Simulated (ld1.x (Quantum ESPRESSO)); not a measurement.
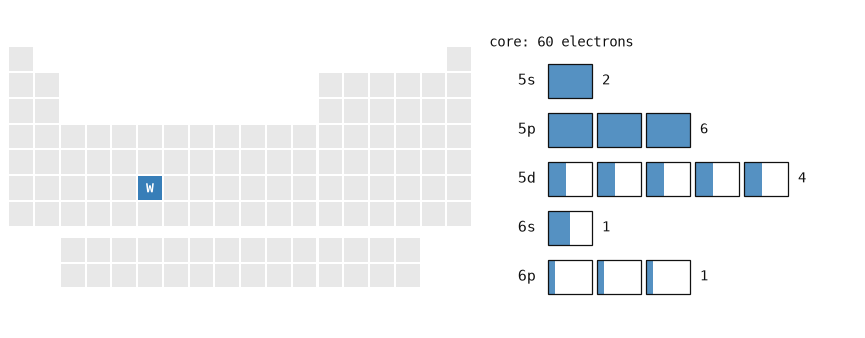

Left, the place of tungsten in the periodic table; right, the valence shells of the reference configuration: a box for each of the 2l + 1 orbitals, shaded by the share of the shell that is filled, with the electron count at the right.

## Pseudopotential generation for W

- system: tungsten (W, Z = 74), core [Kr] 4d10 4f14, reference valence 5s2 5p6 5d4 6s1 6p1, valence charge 14.
- method: ultrasoft potential, LDA (PZ), fully relativistic, made with ld1.x (Quantum ESPRESSO) 7.5

### The input
```
 &input
   title='W', zed=74., rel=2, dft='PZ', iswitch=3,
   config='[Xe] 4f14 5d4 6s1 6p1', rel_dist='average',
   nld=5, rlderiv=2.15, eminld=-8.0, emaxld=5.0, deld=0.04
 /
 &inputp
   pseudotype=3, tm=.true., lloc=-1, rcloc=1.80,
   nlcc=.true., new_core_ps=.true.,
   file_pseudopw='W.UPF', file_wfcaegen='ae.wfc', file_wfcncgen='nc.wfc', file_beta='beta', file_chi='chi', file_wfcusgen='us.wfc'
 /
6
5S  1  0   2.00   0.00  1.80  1.95  0.0
6S  2  0   1.00   0.00  1.80  1.95  0.0
5P  2  1   6.00   0.00  1.65  1.95  0.0
6P  3  1   1.00   0.00  1.65  1.95  0.0
5D  3  2   4.00   0.00  1.35  1.70  0.0
5D  3  2   0.00   0.10  1.35  1.70  0.0
 &test
   configts(1)='5s2 5p6 5d4 6s1 6p1'
 /
```

Hardware: 1 CPU thread, shared host.

Command:
```bash
ld1.x < W.in > W.out
```

### Log
```
     Program LD1 v.7.5
     --------------------------- All-electron run ----------------------------

     W
     dirac relativistic calculation

     atomic number is 74.00
     dft =PZ   lsd =0 sic =0 latt =0  beta=0.20 tr2=1.0E-14
     Exchange-correlation= PZ
                           (   1   1   0   0   0   0   0)
     mesh =1273 r(mesh) =  99.08072 a.u. xmin = -7.00 dx = 0.01250
     1 Ry =  13.60569312 eV, c = 137.03599908

     n l j   nl                  e(Ry)          e(Ha)          e(eV)
     Spin orbit split results
     1 0 0.5 1S 1( 2.00)     -5096.6263     -2548.3132    -69343.1341
     2 0 0.5 2S 1( 2.00)      -879.2520      -439.6260    -11962.8333
     2 1 0.5 2P 1( 2.00)      -841.0267      -420.5133    -11442.7509
     2 1 1.5 2P 1( 4.00)      -741.7007      -370.8503    -10091.3515
     3 0 0.5 3S 1( 2.00)      -202.5364      -101.2682     -2755.6474
     3 1 0.5 3P 1( 2.00)      -185.4869       -92.7434     -2523.6775
     3 1 1.5 3P 1( 4.00)      -164.0147       -82.0074     -2231.5342
     4 0 0.5 4S 1( 2.00)       -41.8234       -20.9117      -569.0370
     4 1 0.5 4P 1( 2.00)       -34.7565       -17.3783      -472.8868
     4 1 1.5 4P 1( 4.00)       -29.7628       -14.8814      -404.9436
     3 2 1.5 3D 1( 4.00)      -135.2277       -67.6139     -1839.8670
     3 2 2.5 3D 1( 6.00)      -130.5547       -65.2773     -1776.2870
     5 0 0.5 5S 1( 2.00)        -5.9305        -2.9652       -80.6885
     5 1 0.5 5P 1( 2.00)        -3.8302        -1.9151       -52.1130
     5 1 1.5 5P 1( 4.00)        -3.1006        -1.5503       -42.1865
     4 2 1.5 4D 1( 4.00)       -18.1391        -9.0695      -246.7947
     4 2 2.5 4D 1( 6.00)       -17.2190        -8.6095      -234.2762
     4 3 2.5 4F 1( 6.00)        -2.6605        -1.3302       -36.1974
     4 3 3.5 4F 1( 8.00)        -2.4957        -1.2478       -33.9557
     5 2 1.5 5D 1( 1.60)        -0.4815        -0.2407        -6.5505
     5 2 2.5 5D 1( 2.40)        -0.4255        -0.2128        -5.7893
     6 0 0.5 6S 1( 1.00)        -0.5118        -0.2559        -6.9633
     6 1 0.5 6P 1( 0.33)        -0.1966        -0.0983        -2.6753
     6 1 1.5 6P 1( 0.67)        -0.1541        -0.0771        -2.0971
     Averaged results
     1 0     1S 1( 2.00)     -5096.6263     -2548.3132    -69343.1341
     2 0     2S 1( 2.00)      -879.2520      -439.6260    -11962.8333
     2 1     2P 1( 6.00)      -774.8093      -387.4047    -10541.8180
     3 0     3S 1( 2.00)      -202.5364      -101.2682     -2755.6474
     3 1     3P 1( 6.00)      -171.1721       -85.5861     -2328.9153
     4 0     4S 1( 2.00)       -41.8234       -20.9117      -569.0370
     4 1     4P 1( 6.00)       -31.4274       -15.7137      -427.5914
     3 2     3D 1(10.00)      -132.4239       -66.2120     -1801.7190
     5 0     5S 1( 2.00)        -5.9305        -2.9652       -80.6885
     5 1     5P 1( 6.00)        -3.3438        -1.6719       -45.4953
     4 2     4D 1(10.00)       -17.5870        -8.7935      -239.2836
     4 3     4F 1(14.00)        -2.5663        -1.2832       -34.9164
     5 2     5D 1( 4.00)        -0.4479        -0.2239        -6.0938
     6 0     6S 1( 1.00)        -0.5118        -0.2559        -6.9633
     6 1     6P 1( 1.00)        -0.1683        -0.0841        -2.2898

     final scf error:  4.4E-15 reached in  33 iterations

     Etot =  -32312.521307 Ry,  -16156.260653 Ha, -439634.248927 eV

     Ekin =   36404.528037 Ry,   18202.264018 Ha,  495308.836755 eV
     Encl =  -80729.841327 Ry,  -40364.920664 Ha,-1098385.446964 eV
     Eh   =   12643.753627 Ry,    6321.876814 Ha,  172027.031775 eV
     Exc  =    -630.961643 Ry,    -315.480822 Ha,   -8584.670493 eV

     normalization and overlap integrals

     s(1S/1S) =  1.000000  <r> =   0.0184  <r2> =    0.0005  r(max) =   0.0115
     s(2S/2S) =  1.000000  <r> =   0.0770  <r2> =    0.0071  r(max) =   0.0661
     s(2P/2P) =  1.000000  <r> =   0.0637  <r2> =    0.0050  r(max) =   0.0496
     s(2P/2P) =  1.000000  <r> =   0.0716  <r2> =    0.0062  r(max) =   0.0555
     s(3S/3S) =  1.000000  <r> =   0.2007  <r2> =    0.0462  r(max) =   0.1865
     s(3P/3P) =  1.000000  <r> =   0.1907  <r2> =    0.0424  r(max) =   0.1731
     s(3P/3P) =  1.000000  <r> =   0.2054  <r2> =    0.0490  r(max) =   0.1889
     s(4S/4S) =  1.000000  <r> =   0.4497  <r2> =    0.2286  r(max) =   0.4204
     s(4P/4P) =  1.000000  <r> =   0.4547  <r2> =    0.2356  r(max) =   0.4204
     s(4P/4P) =  1.000000  <r> =   0.4882  <r2> =    0.2714  r(max) =   0.4531
     s(3D/3D) =  1.000000  <r> =   0.1797  <r2> =    0.0379  r(max) =   0.1471
     s(3D/3D) =  1.000000  <r> =   0.1843  <r2> =    0.0398  r(max) =   0.1508
     s(5S/5S) =  1.000000  <r> =   1.0672  <r2> =    1.2808  r(max) =   0.9593
     s(5P/5P) =  1.000000  <r> =   1.1761  <r2> =    1.5690  r(max) =   1.0340
     s(5P/5P) =  1.000000  <r> =   1.2816  <r2> =    1.8654  r(max) =   1.1145
     s(4D/4D) =  1.000000  <r> =   0.5050  <r2> =    0.2958  r(max) =   0.4475
     s(4D/4D) =  1.000000  <r> =   0.5165  <r2> =    0.3093  r(max) =   0.4588
     s(4F/4F) =  1.000000  <r> =   0.6029  <r2> =    0.4566  r(max) =   0.4257
     s(4F/4F) =  1.000000  <r> =   0.6126  <r2> =    0.4723  r(max) =   0.4310
     s(5D/5D) =  1.000000  <r> =   1.9701  <r2> =    4.6962  r(max) =   1.4673
     s(5D/5D) =  1.000000  <r> =   2.0574  <r2> =    5.1432  r(max) =   1.5234
     s(6S/6S) =  1.000000  <r> =   3.0905  <r2> =   10.8849  r(max) =   2.6076
     s(6P/6P) =  1.000000  <r> =   4.1744  <r2> =   20.2536  r(max) =   3.3482
     s(6P/6P) =  1.000000  <r> =   4.6523  <r2> =   25.1578  r(max) =   3.7469

     ------------------------ End of All-electron run ------------------------

     --------------------- Generating US pseudopotential ---------------------

      Generating local potential from pseudized AE potential:
      Matching radius rcloc =   1.8000

      Local pseudo, rcloc= 1.815 Estimated cut-off energy=     7.57 Ry

      Computing core charge for nlcc:

       r > 0.85 : true rho core
      Core charge pseudized with two Bessel functions
      Integrated core pseudo-charge :  29.01

     Fully relativistic calculation: |psi|^2

     Wfc 5S LC norm =  0.99957044 SC norm =  0.00042937 missing  0.00000019

     Wfc 6S LC norm =  0.99994804 SC norm =  0.00004856 missing  0.00000340

     Wfc 5P LC norm =  0.99964699 SC norm =  0.00035279 missing  0.00000022

     Wfc 5P LC norm =  0.99969970 SC norm =  0.00029905 missing  0.00000125

     Wfc 6P LC norm =  0.99997288 SC norm =  0.00002594 missing  0.00000119

     Wfc 6P LC norm =  0.99997838 SC norm =  0.00001804 missing  0.00000358

     Wfc 5D LC norm =  0.99986831 SC norm =  0.00013161 missing  0.00000008

     Wfc 5D LC norm =  0.99987866 SC norm =  0.00011298 missing  0.00000836

      Wfc   5S  rcut= 1.815  Using Troullier-Martins method
      Wfc-us  5S rcutus= 1.956  Estimated cut-off energy=    14.96 Ry

      Wfc   6S  rcut= 1.815  Using Troullier-Martins method
      Wfc-us  6S rcutus= 1.956  Estimated cut-off energy=    30.50 Ry

      Wfc   5P  rcut= 1.642  Using Troullier-Martins method
      Wfc-us  5P rcutus= 1.956  Estimated cut-off energy=    22.61 Ry

      Wfc   5P  rcut= 1.642  Using Troullier-Martins method
      Wfc-us  5P rcutus= 1.956  Estimated cut-off energy=    22.22 Ry

      Wfc   6P  rcut= 1.642  Using Troullier-Martins method
      Wfc-us  6P rcutus= 1.956  Estimated cut-off energy=    42.14 Ry

      Wfc   6P  rcut= 1.642  Using Troullier-Martins method
      Wfc-us  6P rcutus= 1.956  Estimated cut-off energy=    40.69 Ry

      Wfc   5D  rcut= 1.344  Using Troullier-Martins method
      Wfc-us  5D rcutus= 1.684  Estimated cut-off energy=    39.72 Ry

      Wfc   5D  rcut= 1.344  Using Troullier-Martins method
      Wfc-us  5D rcutus= 1.684  Estimated cut-off energy=    39.56 Ry

      Wfc   5D  rcut= 1.344  Using Troullier-Martins method
      Wfc-us  5D rcutus= 1.684  Estimated cut-off energy=    41.07 Ry

      Wfc   5D  rcut= 1.344  Using Troullier-Martins method
      Wfc-us  5D rcutus= 1.684  Estimated cut-off energy=    40.70 Ry

       Warning: n=1, l=0 expected 0 nodes, found 1
       Setting wfc to zero for this iteration
       (This warning will only be printed once per wavefunction)

       Zero norm: self consistency problem; state:  1 (l=  0, j=0.5)

     ------------------- End of pseudopotential generation -------------------

     --------------------------- All-electron run ----------------------------

     W
     dirac relativistic calculation

     atomic number is 74.00
     dft =PZ   lsd =0 sic =0 latt =0  beta=0.20 tr2=1.0E-14
     Exchange-correlation= PZ
                           (   1   1   0   0   0   0   0)
     mesh =1273 r(mesh) =  99.08072 a.u. xmin = -7.00 dx = 0.01250
     1 Ry =  13.60569312 eV, c = 137.03599908

     n l j   nl                  e(Ry)          e(Ha)          e(eV)
     Spin orbit split results
     1 0 0.5 1S 1( 2.00)     -5096.6263     -2548.3132    -69343.1341
     2 0 0.5 2S 1( 2.00)      -879.2520      -439.6260    -11962.8333
     2 1 0.5 2P 1( 2.00)      -841.0267      -420.5133    -11442.7509
     2 1 1.5 2P 1( 4.00)      -741.7007      -370.8503    -10091.3515
     3 0 0.5 3S 1( 2.00)      -202.5364      -101.2682     -2755.6474
     3 1 0.5 3P 1( 2.00)      -185.4869       -92.7434     -2523.6775
     3 1 1.5 3P 1( 4.00)      -164.0147       -82.0074     -2231.5342
     4 0 0.5 4S 1( 2.00)       -41.8234       -20.9117      -569.0370
     4 1 0.5 4P 1( 2.00)       -34.7565       -17.3783      -472.8868
     4 1 1.5 4P 1( 4.00)       -29.7628       -14.8814      -404.9436
     3 2 1.5 3D 1( 4.00)      -135.2277       -67.6139     -1839.8670
     3 2 2.5 3D 1( 6.00)      -130.5547       -65.2773     -1776.2870
     5 0 0.5 5S 1( 2.00)        -5.9305        -2.9652       -80.6885
     5 1 0.5 5P 1( 2.00)        -3.8302        -1.9151       -52.1130
     5 1 1.5 5P 1( 4.00)        -3.1006        -1.5503       -42.1865
     4 2 1.5 4D 1( 4.00)       -18.1391        -9.0695      -246.7947
     4 2 2.5 4D 1( 6.00)       -17.2190        -8.6095      -234.2762
     4 3 2.5 4F 1( 6.00)        -2.6605        -1.3302       -36.1974
     4 3 3.5 4F 1( 8.00)        -2.4957        -1.2478       -33.9557
     5 2 1.5 5D 1( 1.60)        -0.4815        -0.2407        -6.5505
     5 2 2.5 5D 1( 2.40)        -0.4255        -0.2128        -5.7893
     6 0 0.5 6S 1( 1.00)        -0.5118        -0.2559        -6.9633
     6 1 0.5 6P 1( 0.33)        -0.1966        -0.0983        -2.6753
     6 1 1.5 6P 1( 0.67)        -0.1541        -0.0771        -2.0971
     Averaged results
     1 0     1S 1( 2.00)     -5096.6263     -2548.3132    -69343.1341
     2 0     2S 1( 2.00)      -879.2520      -439.6260    -11962.8333
     2 1     2P 1( 6.00)      -774.8093      -387.4047    -10541.8180
     3 0     3S 1( 2.00)      -202.5364      -101.2682     -2755.6474
     3 1     3P 1( 6.00)      -171.1721       -85.5861     -2328.9153
     4 0     4S 1( 2.00)       -41.8234       -20.9117      -569.0370
     4 1     4P 1( 6.00)       -31.4274       -15.7137      -427.5914
     3 2     3D 1(10.00)      -132.4239       -66.2120     -1801.7190
     5 0     5S 1( 2.00)        -5.9305        -2.9652       -80.6885
     5 1     5P 1( 6.00)        -3.3438        -1.6719       -45.4953
     4 2     4D 1(10.00)       -17.5870        -8.7935      -239.2836
     4 3     4F 1(14.00)        -2.5663        -1.2832       -34.9164
     5 2     5D 1( 4.00)        -0.4479        -0.2239        -6.0938
     6 0     6S 1( 1.00)        -0.5118        -0.2559        -6.9633
     6 1     6P 1( 1.00)        -0.1683        -0.0841        -2.2898

     final scf error:  4.4E-15 reached in  33 iterations

     Etot =  -32312.521307 Ry,  -16156.260653 Ha, -439634.248927 eV

     Ekin =   36404.528037 Ry,   18202.264018 Ha,  495308.836755 eV
     Encl =  -80729.841327 Ry,  -40364.920664 Ha,-1098385.446964 eV
     Eh   =   12643.753627 Ry,    6321.876814 Ha,  172027.031775 eV
     Exc  =    -630.961643 Ry,    -315.480822 Ha,   -8584.670493 eV

     normalization and overlap integrals

     s(1S/1S) =  1.000000  <r> =   0.0184  <r2> =    0.0005  r(max) =   0.0115
     s(2S/2S) =  1.000000  <r> =   0.0770  <r2> =    0.0071  r(max) =   0.0661
     s(2P/2P) =  1.000000  <r> =   0.0637  <r2> =    0.0050  r(max) =   0.0496
     s(2P/2P) =  1.000000  <r> =   0.0716  <r2> =    0.0062  r(max) =   0.0555
     s(3S/3S) =  1.000000  <r> =   0.2007  <r2> =    0.0462  r(max) =   0.1865
     s(3P/3P) =  1.000000  <r> =   0.1907  <r2> =    0.0424  r(max) =   0.1731
     s(3P/3P) =  1.000000  <r> =   0.2054  <r2> =    0.0490  r(max) =   0.1889
     s(4S/4S) =  1.000000  <r> =   0.4497  <r2> =    0.2286  r(max) =   0.4204
     s(4P/4P) =  1.000000  <r> =   0.4547  <r2> =    0.2356  r(max) =   0.4204
     s(4P/4P) =  1.000000  <r> =   0.4882  <r2> =    0.2714  r(max) =   0.4531
     s(3D/3D) =  1.000000  <r> =   0.1797  <r2> =    0.0379  r(max) =   0.1471
     s(3D/3D) =  1.000000  <r> =   0.1843  <r2> =    0.0398  r(max) =   0.1508
     s(5S/5S) =  1.000000  <r> =   1.0672  <r2> =    1.2808  r(max) =   0.9593
     s(5P/5P) =  1.000000  <r> =   1.1761  <r2> =    1.5690  r(max) =   1.0340
     s(5P/5P) =  1.000000  <r> =   1.2816  <r2> =    1.8654  r(max) =   1.1145
     s(4D/4D) =  1.000000  <r> =   0.5050  <r2> =    0.2958  r(max) =   0.4475
     s(4D/4D) =  1.000000  <r> =   0.5165  <r2> =    0.3093  r(max) =   0.4588
     s(4F/4F) =  1.000000  <r> =   0.6029  <r2> =    0.4566  r(max) =   0.4257
     s(4F/4F) =  1.000000  <r> =   0.6126  <r2> =    0.4723  r(max) =   0.4310
     s(5D/5D) =  1.000000  <r> =   1.9701  <r2> =    4.6962  r(max) =   1.4673
     s(5D/5D) =  1.000000  <r> =   2.0574  <r2> =    5.1432  r(max) =   1.5234
     s(6S/6S) =  1.000000  <r> =   3.0905  <r2> =   10.8849  r(max) =   2.6076
     s(6P/6P) =  1.000000  <r> =   4.1744  <r2> =   20.2536  r(max) =   3.3482
     s(6P/6P) =  1.000000  <r> =   4.6523  <r2> =   25.1578  r(max) =   3.7469

     ------------------------ End of All-electron run ------------------------

     Computing logarithmic derivative in   2.14836

       Warning: n=2, l=1 expected 0 nodes, found 1
       Setting wfc to zero for this iteration
       (This warning will only be printed once per wavefunction)

       Zero norm: self consistency problem; state:  2 (l=  1, j=0.5)

       Warning: n=2, l=0 expected 1 nodes, found 2
       Setting wfc to zero for this iteration
       (This warning will only be printed once per wavefunction)

       Zero norm: self consistency problem; state:  6 (l=  0, j=0.5)

       Warning: n=3, l=1 expected 1 nodes, found 0
       Setting wfc to zero for this iteration
       (This warning will only be printed once per wavefunction)

       Zero norm: self consistency problem; state:  8 (l=  1, j=1.5)
       Zero norm: self consistency problem; state:  1 (l=  0, j=0.5)
       Zero norm: self consistency problem; state:  2 (l=  1, j=0.5)
       Zero norm: self consistency problem; state:  6 (l=  0, j=0.5)

 %%%%%%%%%%%%%%%%%%%%%%%%%%%%%%%%%%%%%%%%%%%%%%%%%%%%%%%%%%%%%%%%%%%%%%%%%%%%%%
     Error in routine normalize (7):
     negative norm?
 %%%%%%%%%%%%%%%%%%%%%%%%%%%%%%%%%%%%%%%%%%%%%%%%%%%%%%%%%%%%%%%%%%%%%%%%%%%%%%

     stopping ...
```

### What the run reported

- outcome: ended with an error
- wall time: 0.83 s

### Diagnosis

The generator stopped with the message “normalize: negative norm?”.
